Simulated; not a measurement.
Single-point calculation of Mn3NiB (part 1 of 2)

System: Mn3NiB (Pm-3m, 10 atoms in the cell).
Method: DFT PBE, scalar-relativistic, plane waves, PAW, spin-polarised.

The structure was built on a prototype by a generator; it need not be a known phase. It belongs to a series of runs on one base structure; here: antiferromagnetic, doubled cell, propagation vector (0, 1/2, 1/2). Figures and captions count atoms from 1; the log counts them from 0 in places.

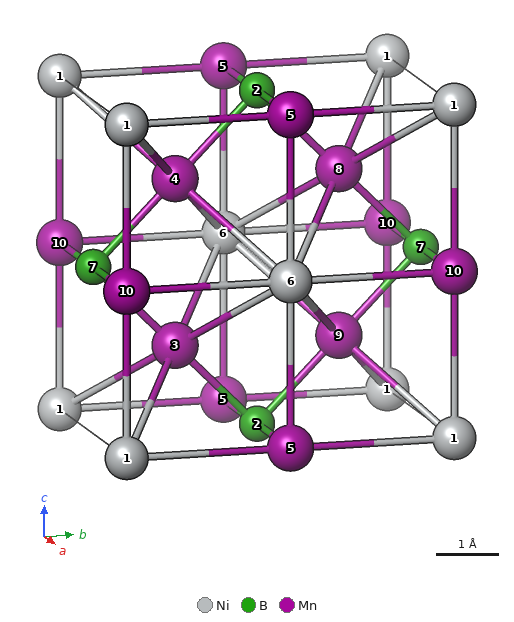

Figure 1. The input geometry (ball-and-stick view of the reduced cell, seen slightly off an axis; atoms are numbered from 1 in the order of the input).

**Results in brief**

- outcome: converged
- space group (tolerance 0.01 Å): Pm-3m (221)
- electrons treated: 132
- free energy: −35382.1723 eV
- Fermi energy: 15.162 eV
- gap on the k-point mesh: none (metallic)
- net moment of the cell: 0.00 μB
- integrated absolute moment: 16.42 μB
- pressure: −0.25 GPa
- largest force (length of the vector): 0.669 eV/Å
- hardware: 1 thread of Intel Xeon @ 2.50GHz (Skylake/Cascade Lake), 189 GiB of memory available, shared host
- wall time: 9.3 min
- peak memory: 1.5 GiB

**Input file**
```yaml
crystal:
  lattice:
    - [3.8905089964, 0.0, 0.0]
    - [0.0, 3.8905089964, 3.8905089964]
    - [0.0, 0.0, 7.7810179929]
  atoms:
    - { symbol: Ni, position: [0.0, 1.0, 0.0], spin: 1.0 }
    - { symbol: B, position: [0.5, 0.5, 0.0] }
    - { symbol: Mn, position: [0.5, 0.5, 0.75], spin: 4.0 }
    - { symbol: Mn, position: [0.5, 0.0, 0.25], spin: 4.0 }
    - { symbol: Mn, position: [1.0, 0.5, 0.0], spin: 4.0 }
    - { symbol: Ni, position: [0.0, 1.0, 0.5], spin: -1.0 }
    - { symbol: B, position: [0.5, 0.5, 0.5] }
    - { symbol: Mn, position: [0.5, 0.5, 0.25], spin: -4.0 }
    - { symbol: Mn, position: [0.5, 0.0, 0.75], spin: -4.0 }
    - { symbol: Mn, position: [1.0, 0.5, 0.5], spin: -4.0 }
basis:
  ecutwfc: 420
kpoints:
  mp_grid: { grid: [10, 10, 5] }
hamiltonian:
  xc: pbe
scf:
  occupations: { method: gaussian, width: 0.1 }
  lower_state_search: "off"
output:
  forces: true
  stress: true
  eigenvalues: true
  populations: true
magnetization:
  spin_polarized: true
```

Launched with:
```bash
dft run input.yaml --threads 1 --pin off --max-ram 2560MiB --backend cpu --events-out ev --progress --plain --runs-dir out
```

**Output**
```
Engine: dft, x86_64-unknown-linux-gnu
Pseudopotentials: kind: paw
Pseudopotential: Ni, paw, valence charge 18, recommended cutoff 420 eV (normal), Ni.paw
Pseudopotential: B, paw, valence charge 3, recommended cutoff 420 eV (normal), B.paw
Pseudopotential: Mn, paw, valence charge 15, recommended cutoff 420 eV (normal), Mn.paw
Functional definition: PBE
  parameter kappa = 0.804
  parameter beta = 0.06672455060314922
  exchange = pbe_x(kappa = kappa, mu = beta*pi^2/3)
  correlation = pbe_c(beta = beta)
Crystal: 10 atoms, lattice volume = 117.774 Å³
Basis set: ecut = 420 eV, 2321 PW (Γ), exchange–correlation on 54×80×108 points (8 copies of the dense FFT grid, shifted against one another)
Bands: 95, of which v1, the nominal top of the filled ones, is band 66 counted from 1 (65 counted from 0)
Symmetry: 4 space group operations
Space group: Pmm2 (ITA 25), of the structure as read, at distance tolerance 4.9e-5 Å
Magnetic group: BNS 25.64 (UNI 162), of the structure as read, at distance tolerance 4.9e-5 Å
k-points: 108 of 500 (time reversal used)
Non-local potential: Ni, projectors of the file, l = 0: 3, l = 1: 2, l = 2: 3, l = 3: 1
Non-local potential: B, projectors of the file, l = 0: 2, l = 1: 2, l = 2: 1
Non-local potential: Mn, projectors of the file, l = 0: 3, l = 1: 2, l = 2: 3, l = 3: 1
PAW form: soft (Blöchl's): semilocal exchange-correlation on the pseudo side does not see the compensation charge
PAW one-centre angular grid: Ni, 590 points (default); XC on 64 Gauss nodes
PAW one-centre angular grid: B, 110 points (default); XC on 64 Gauss nodes
PAW one-centre angular grid: Mn, 590 points (default); XC on 64 Gauss nodes
Initial density: superposition of atomic densities (chi_scale 0.1, normalization cell)
Starting moments: Σ|m| = 26 μB on 8 of 10 sites
Starting magnetic order: antiferromagnet; a translation exchanges its spin sublattices: spin-degenerate at every k-point
Initial wavefunctions: pseudopotential atomic-orbital guess
Functional: x = pbe(κ = 0.804, μ = 0.2195149727645171), c = pbe(β = 0.06672455060314922)
SCF iter   1: F=—  HF=-35385.355737 eV  |F-HF|=—  |Δ(HF+E_count)|=         —  Δρ=1.05e-1 (↑1.05e-1 ↓1.05e-1)  dr2=2.70e1  dr2_m=7.02e0  M=0.000 μB ∫|m|=19.655 μB  β_m=0.30  ethr=3.10e-3  ⟨swp⟩=4.4  Hψ=31684  notcnv=0  defer=518
preconditioner: auto → Kerker (q_TF=auto, 2.781 Å⁻¹)  [metal: Δε(μ)=0.005 eV  Ē_g=8.025 eV  σ=0.100 eV  W_gap=0.03  n_scr=38 (ndim 8)  ℏωp=28.2 eV  f_vac=0.000  D(μ)=7.17/eV (n_scr^D=68)]
spin=Collinear: Kerker preconditioning applied to the charge; magnetization (m = ρ↑ − ρ↓) channel mixes plain (no charge-response kernel on spin).
SCF iter   2: F=—  HF=-35383.856957 eV  |F-HF|=—  |Δ(HF+E_count)|=    1.50e0  Δρ=1.08e-1 (↑1.08e-1 ↓1.08e-1)  dr2=4.58e1  dr2_m=3.53e0  M=0.000 μB ∫|m|=19.771 μB  β_m=0.30  ethr=3.10e-3  ⟨swp⟩=3.0  Hψ=17097  notcnv=0  defer=2218
SCF iter   3: F=—  HF=-35383.779848 eV  |F-HF|=—  |Δ(HF+E_count)|=   7.71e-2  Δρ=9.14e-2 (↑9.14e-2 ↓9.14e-2)  dr2=2.13e1  dr2_m=3.19e0  M=0.000 μB ∫|m|=19.054 μB  β_m=0.30  ethr=3.10e-3  ⟨swp⟩=3.7  Hψ=17008  notcnv=0  defer=2209
SCF iter   4: F=—  HF=-35381.803894 eV  |F-HF|=—  |Δ(HF+E_count)|=    1.98e0  Δρ=4.32e-2 (↑4.32e-2 ↓4.32e-2)  dr2=2.03e0  dr2_m=1.44e0  M=0.000 μB ∫|m|=18.838 μB  β_m=0.30  ethr=3.10e-3  ⟨swp⟩=2.2  Hψ=14572  notcnv=0  defer=2166
SCF iter   5: F=—  HF=-35381.855787 eV  |F-HF|=—  |Δ(HF+E_count)|=   5.19e-2  Δρ=3.39e-2 (↑3.39e-2 ↓3.39e-2)  dr2=9.52e-1  dr2_m=1.02e0  M=0.000 μB ∫|m|=18.357 μB  β_m=0.30  ethr=1.54e-3  ⟨swp⟩=2.9  Hψ=12450  notcnv=0  defer=2156
SCF iter   6: F=—  HF=-35381.940222 eV  |F-HF|=—  |Δ(HF+E_count)|=   8.44e-2  Δρ=2.69e-2 (↑2.69e-2 ↓2.69e-2)  dr2=2.57e-1  dr2_m=7.08e-1  M=0.000 μB ∫|m|=18.095 μB  β_m=0.30  ethr=7.21e-4  ⟨swp⟩=2.2  Hψ=11646  notcnv=0  defer=2109
SCF iter   7: F=—  HF=-35382.012711 eV  |F-HF|=—  |Δ(HF+E_count)|=   7.25e-2  Δρ=2.42e-2 (↑2.42e-2 ↓2.42e-2)  dr2=3.76e-1  dr2_m=5.30e-1  M=0.000 μB ∫|m|=17.905 μB  β_m=0.30  ethr=1.95e-4  ⟨swp⟩=2.0  Hψ=12086  notcnv=0  defer=2095
SCF iter   8: F=—  HF=-35382.043999 eV  |F-HF|=—  |Δ(HF+E_count)|=   3.13e-2  Δρ=1.85e-2 (↑1.85e-2 ↓1.85e-2)  dr2=2.86e-2  dr2_m=3.60e-1  M=0.000 μB ∫|m|=17.662 μB  β_m=0.30  ethr=1.95e-4  ⟨swp⟩=2.0  Hψ=11284  notcnv=0  defer=2081
SCF iter   9: F=—  HF=-35382.081364 eV  |F-HF|=—  |Δ(HF+E_count)|=   3.74e-2  Δρ=1.57e-2 (↑1.57e-2 ↓1.57e-2)  dr2=3.50e-2  dr2_m=2.58e-1  M=0.000 μB ∫|m|=17.480 μB  β_m=0.30  ethr=2.16e-5  ⟨swp⟩=2.1  Hψ=11454  notcnv=0  defer=2059
SCF iter  10: F=—  HF=-35382.103944 eV  |F-HF|=—  |Δ(HF+E_count)|=   2.26e-2  Δρ=1.32e-2 (↑1.32e-2 ↓1.32e-2)  dr2=1.25e-3  dr2_m=1.88e-1  M=0.000 μB ∫|m|=17.338 μB  β_m=0.30  ethr=2.16e-5  ⟨swp⟩=2.0  Hψ=10021  notcnv=0  defer=2059
Mixer restart at iter 10: flushing history
spin-set hold released at iteration 10 (site moments contracting): the magnetisation degrees of freedom join the quasi-Newton model from the next iteration; the mixer history was flushed
SCF iter  11: F=—  HF=-35382.121155 eV  |F-HF|=—  |Δ(HF+E_count)|=   1.72e-2  Δρ=1.15e-2 (↑1.15e-2 ↓1.15e-2)  dr2=2.35e-3  dr2_m=1.42e-1  M=0.000 μB ∫|m|=17.190 μB  β_m=0.44  ethr=9.47e-7  ⟨swp⟩=2.0  Hψ=14653  notcnv=0  defer=2059
SCF iter  12: F=—  HF=-35382.232667 eV  |F-HF|=—  |Δ(HF+E_count)|=   1.12e-1  Δρ=2.02e-2 (↑2.02e-2 ↓2.02e-2)  dr2=1.45e0  dr2_m=4.12e-2  M=0.000 μB ∫|m|=16.816 μB  β_m=0.14  ethr=9.47e-7  ⟨swp⟩=3.3  Hψ=20971  notcnv=0  defer=2059  recentre
SCF iter  13: F=—  HF=-35382.149022 eV  |F-HF|=—  |Δ(HF+E_count)|=   8.36e-2  Δρ=7.65e-3 (↑7.65e-3 ↓7.65e-3)  dr2=7.93e-4  dr2_m=6.30e-2  M=0.000 μB ∫|m|=16.872 μB  β_m=0.41  ethr=9.47e-7  ⟨swp⟩=3.1  Hψ=21521  notcnv=0  defer=2042
SCF iter  14: F=—  HF=-35382.171858 eV  |F-HF|=—  |Δ(HF+E_count)|=   2.28e-2  Δρ=2.49e-3 (↑2.49e-3 ↓2.49e-3)  dr2=1.93e-2  dr2_m=2.67e-3  M=0.000 μB ∫|m|=16.364 μB  β_m=0.44  ethr=6.01e-7  ⟨swp⟩=2.8  Hψ=19123  notcnv=0  defer=2033
SCF iter  15: F=—  HF=-35382.171877 eV  |F-HF|=—  |Δ(HF+E_count)|=   1.93e-5  Δρ=2.17e-3 (↑2.17e-3 ↓2.17e-3)  dr2=1.52e-2  dr2_m=2.03e-3  M=0.000 μB ∫|m|=16.361 μB  β_m=0.50  ethr=6.01e-7  ⟨swp⟩=2.0  Hψ=15957  notcnv=0  defer=2033
SCF iter  16: F=—  HF=-35382.172158 eV  |F-HF|=—  |Δ(HF+E_count)|=   2.81e-4  Δρ=9.31e-4 (↑9.31e-4 ↓9.31e-4)  dr2=1.87e-3  dr2_m=5.47e-4  M=0.000 μB ∫|m|=16.352 μB  β_m=0.75  ethr=6.01e-7  ⟨swp⟩=2.0  Hψ=13938  notcnv=0  defer=2033
SCF iter  17: F=—  HF=-35382.172374 eV  |F-HF|=—  |Δ(HF+E_count)|=   2.16e-4  Δρ=7.73e-4 (↑7.73e-4 ↓7.73e-4)  dr2=1.85e-3  dr2_m=1.27e-4  M=0.000 μB ∫|m|=16.372 μB  β_m=0.80  ethr=6.01e-7  ⟨swp⟩=2.0  Hψ=11664  notcnv=0  defer=2033
SCF iter  18: F=—  HF=-35382.172320 eV  |F-HF|=—  |Δ(HF+E_count)|=   5.48e-5  Δρ=2.79e-4 (↑2.79e-4 ↓2.79e-4)  dr2=2.70e-4  dr2_m=1.74e-5  M=0.000 μB ∫|m|=16.379 μB  β_m=0.72  ethr=6.01e-7  ⟨swp⟩=2.0  Hψ=10906  notcnv=0  defer=2033
SCF iter  19: F=—  HF=-35382.172314 eV  |F-HF|=—  |Δ(HF+E_count)|=   5.27e-6  Δρ=2.00e-4 (↑2.00e-4 ↓2.00e-4)  dr2=1.43e-4  dr2_m=6.72e-6  M=0.000 μB ∫|m|=16.385 μB  β_m=0.86  ethr=2.05e-7  ⟨swp⟩=2.0  Hψ=11485  notcnv=0  defer=2033
SCF iter  20: F=—  HF=-35382.172311 eV  |F-HF|=—  |Δ(HF+E_count)|=   3.35e-6  Δρ=1.89e-4 (↑1.89e-4 ↓1.89e-4)  dr2=1.40e-4  dr2_m=2.43e-6  M=0.000 μB ∫|m|=16.388 μB  β_m=0.93  ethr=1.08e-7  ⟨swp⟩=1.0  Hψ=8226  notcnv=0  defer=2033
SCF iter  21: F=—  HF=-35382.172310 eV  |F-HF|=—  |Δ(HF+E_count)|=   1.32e-6  Δρ=2.54e-5 (↑2.54e-5 ↓2.54e-5)  dr2=2.29e-6  dr2_m=1.25e-7  M=0.000 μB ∫|m|=16.393 μB  β_m=0.97  ethr=1.06e-7  ⟨swp⟩=1.1  Hψ=8268  notcnv=0  defer=2033
SCF iter  22: F=—  HF=-35382.172275 eV  |F-HF|=—  |Δ(HF+E_count)|=   3.51e-5  Δρ=9.71e-6 (↑9.71e-6 ↓9.71e-6)  dr2=3.74e-7  dr2_m=7.07e-9  M=0.000 μB ∫|m|=16.394 μB  β_m=0.91  ethr=1.74e-9  ⟨swp⟩=1.1  Hψ=10032  notcnv=0  defer=2034
SCF iter  23: F=—  HF=-35382.172275 eV  |F-HF|=—  |Δ(HF+E_count)|=   1.94e-9  Δρ=6.17e-6 (↑6.17e-6 ↓6.17e-6)  dr2=1.78e-7  dr2_m=1.77e-9  M=0.000 μB ∫|m|=16.394 μB  β_m=0.73  ethr=2.83e-10  ⟨swp⟩=1.9  Hψ=9667  notcnv=0  defer=2034
SCF iter  24: F=-35382.172274 eV  HF=-35382.172275 eV  |F-HF|=5.49e-8  |Δ(HF+E_count)|=   6.49e-9  Δρ=3.50e-6 (↑3.50e-6 ↓3.50e-6)  dr2=5.84e-8  dr2_m=6.90e-10  M=0.000 μB ∫|m|=16.394 μB  ethr=7.58e-11  ⟨swp⟩=10.0  Hψ=47186  notcnv=0
SCF 1 converged in 24 iterations: F = -35382.172274 eV  dr2 = 5.84e-8
  greatest PAW one-centre occupation: 1.000 electrons in one spin orbital (limit 2), on the Ni atom at site 5 (counted from 0), in its partial waves of l = 1
```

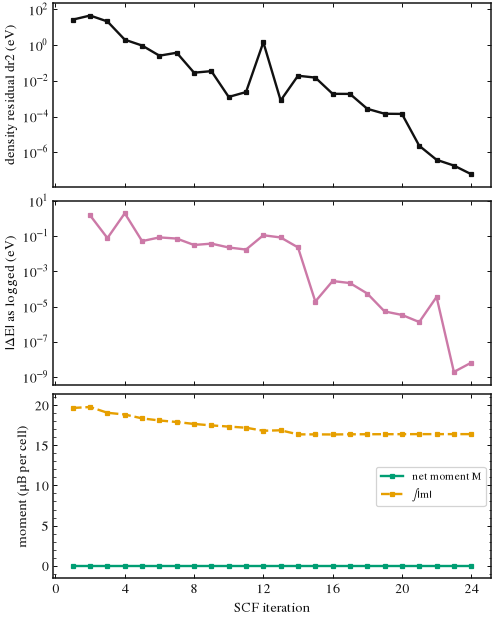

Figure 2. Convergence of the self-consistent field: density residual dr2, size of the energy change and magnetic moment against the SCF iteration. The residual falls unevenly and jumps up by a factor of two or more 2 times on the way down. The net moment stays at 0.0 μB per cell.

```
SCF converged after 24 iterations
Magnetization: 0.0000 μB (66.0000 up, 66.0000 down)
Absolute magnetization: 16.4203 μB (∫|ρ↑−ρ↓|, with the PAW one-centre terms)
Spin contamination: 7.4494 ħ² per cell (⟨S²⟩ above its minimum at these occupations)
Per-site moments (μB) at R_I (Å): [(-0.08318723664760706, 1.134789683618955), (-0.04823644991183267, 0.8024174805075001), (2.2217213890153027, 0.8024174805126559), (2.221721389015304, 0.8024174805126563), (2.1775967504035716, 0.8024174805075001), (0.08318723664760688, 1.134789683618955), (0.048236449911832575, 0.8024174805075001), (-2.2217213890153036, 0.8024174805126563), (-2.221721389015304, 0.8024174805126563), (-2.1775967504035707, 0.8024174805075001)]
Free energy (F): -35382.172274 eV
Harris-Foulkes:  -35382.172275 eV  (|F-HF|=5.49e-8)
Internal energy: -35382.112472 eV  (E = F + TS)
E sigma→0 (E₀):  -35382.142373 eV
Entropy (-TS):   -0.059802 eV (-5.980 meV/atom)
Fermi energy:    15.161905 eV
--- Per-component energies (eV) ---
  E_band       = -2019.474871
  E_kinetic    = 2489.649195
  E_local      = -18920.306854  (includes V_loc(G=0)·N_el)
  E_nonlocal   = 2748.145229
  E_hartree    = 7839.631643
  E_xc         = -916.581993
  E_vxc        = -1168.690593  (∫ρ·V_xc dr)
  E_paw        = -11217.290777  (= ΣΔE_a)
  E_vpaw       = -2847.542207  (= ΣTr[D̂ρ^β])
  E_aug_tail   = 0.001091  (compensation charges beyond the density's cutoff)
  E_ewald      = -17405.360005
  E_smearing   = -0.059802  (= −TS)
  E_closure    = 0.000000  (closes the sum)
  Σ components = -35382.172274   (vs F -35382.172274, Δ=0.00e0)
```
